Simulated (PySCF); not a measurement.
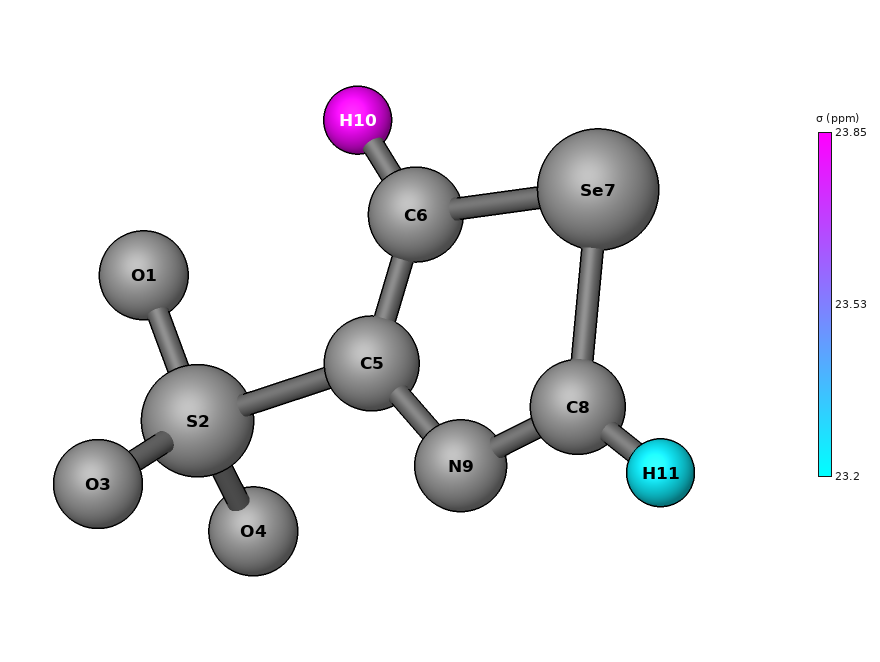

Atoms are coloured by their isotropic NMR shieldings (H only, the others grey). State: charge −1, singlet. Geometry: an end point of a reaction path computed with GFN2-xTB. Method: GIAO PBE0/pcSseg-1 NMR shielding, non-relativistic, gas phase (PySCF 2.14.0).

List the isotropic NMR shieldings of the H atoms.

```tsv
atom	σ (ppm)
H10	23.83
H11	23.24
```

The PBE0/pcSseg-1 NMR shielding run behind this (11 atoms in its input) needed 29 s (wall time) on one thread of Intel Xeon Platinum 8488C, with a peak memory of 0.96 GiB. The host was shared with other jobs, which can slow a run.
